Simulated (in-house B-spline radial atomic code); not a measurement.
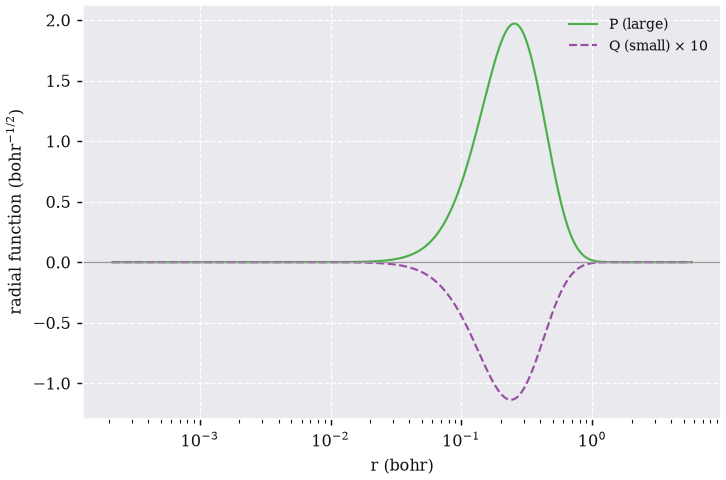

System: Pu⁴³⁺ (Z = 94, 51 electrons), configuration [Kr] 4d10 4f4 8s1 (open shells shared over both j by 2j + 1). All numbers are computed, not measured: Dirac-Hartree-Fock, average of configuration, Fermi nucleus, basis-set limit (an in-house B-spline radial code).

The plot shows the large and small radial components of one occupied spinor.

> Which spinor (n, l, j) is it?

It is 4f7/2. The spinor has κ = −4: the large component has l = 3 and 0 radial nodes, the small one has l = 4. The small component carries 0.32 % of the norm; ⟨r⟩ = 0.297 bohr and the eigenvalue is −2129 eV. The nodes of P give n − l − 1 and its extent picks the shell; Q has as many nodes as P for κ < 0 and one more for κ > 0.

The run behind this took 0.84 s of wall time on one thread (processor not recorded).
